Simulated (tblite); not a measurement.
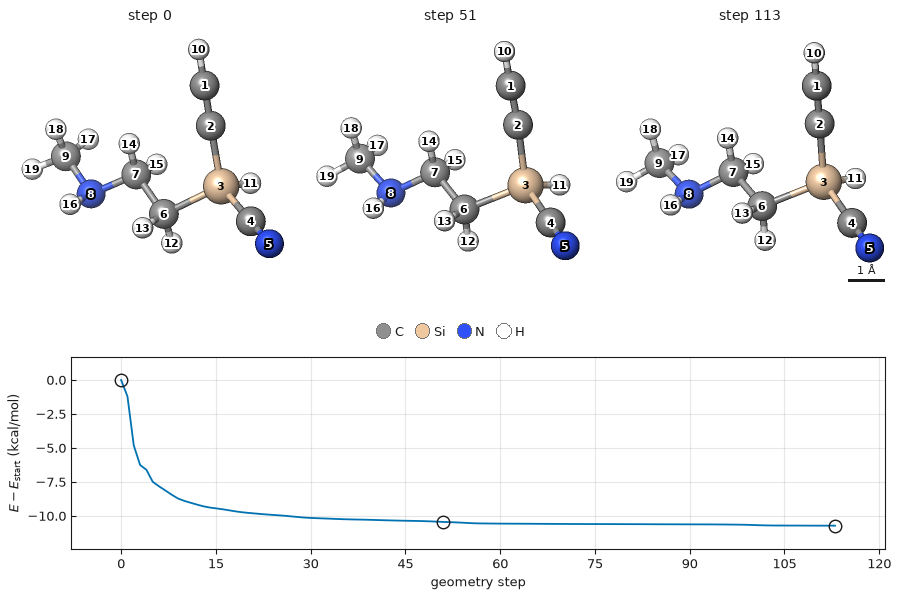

Frames of a relaxation of C6H10N2Si, marked on the history of the run. The picture is a ball-and-stick view, seen at a tilt.

These are results of GFN2-xTB geometry optimisation, gas phase (tblite 0.8.0), not measurements. 

> What happens along the run?

The largest move after the best rigid fit is that of H10, 0.73 Å. Largest moves by element: H 0.73 Å, C 0.54 Å, N 0.18 Å, Si 0.16 Å. Among the contacts that change: Si3–C4 1.795 → 1.873 Å, C2–Si3 1.808 → 1.851 Å, Si3–C6 1.861 → 1.901 Å, N8–H16 1.056 → 1.017 Å. Bond angles that change, for instance: C6–Si3–H11 105.0° → 113.6°, C2–Si3–C4 112.0° → 104.8°, Si3–C6–C7 105.8° → 112.2°. After 113 geometry steps the energy has fallen by 10.7 kcal/mol. From step 0 to 51: H17 moves most (0.40 Å), energy −10.4 kcal/mol. From step 51 to 113: H10 moves most (0.46 Å), energy −0.28 kcal/mol.

The GFN2-xTB geometry optimisation behind this (19 atoms in its input) took 0.77 s of wall time on one thread of Arm Neoverse V2, with a peak memory of 0.18 GiB. The host was shared with other jobs, which can slow a run.
